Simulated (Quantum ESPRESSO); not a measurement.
# Band structures of SiO₂ and PbO₂

SiO₂ and PbO₂ in single layers of one structure, both from a PBE calculation by Quantum ESPRESSO. They differ in one element alone, Si and Pb, which stand in one column of the periodic table. Each panel has its zero at its own valence-band top.

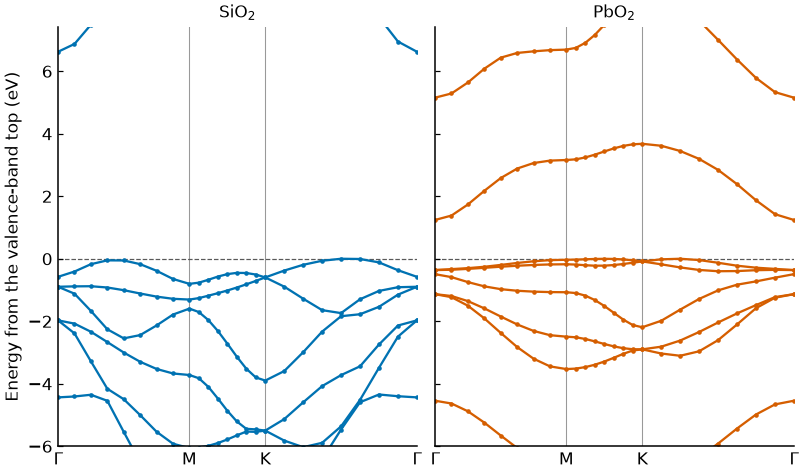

| compound | a (Å) | gap on the path (eV) | kind | valence top | conduction bottom |
| --- | --- | --- | --- | --- | --- |
| SiO₂ | 2.70 | 6.62 | indirect | between K and Γ (about 50 % of the way from K) | Γ |
| PbO₂ | 3.42 | 1.24 | indirect | between K and Γ (about 25 % of the way from K) | Γ |

From SiO₂ to PbO₂ the gap falls, from 6.62 to 1.24 eV. Both gaps are indirect on this path. Spin–orbit coupling is left out, which matters most for the heaviest of them.

Wall times in the study that this comes from, which may hold more runs than are used here (Quantum ESPRESSO's pw.x, PBE, 3 atoms, cutoff 72 Ry), on shared hosts:

| run | formula | k-mesh | hardware | wall time |
| --- | --- | --- | --- | --- |
| SCF | SiO2 | 15×15×1 | 4 MPI ranks of Arm Neoverse V1 | 12 s |
| bands at fixed density | SiO2 | – | 4 MPI ranks of Arm Neoverse V1 | 4.8 s |
| SCF | PbO2 | 12×12×1 | 4 MPI ranks of Arm Neoverse V2 | 13 s |
| bands at fixed density | PbO2 | – | 4 MPI ranks of Arm Neoverse V2 | 6.9 s |

Each time is that of one step. Some steps read the files of earlier runs, which need not all be listed here.

[This study's Quantum ESPRESSO runs used version 7.5.]
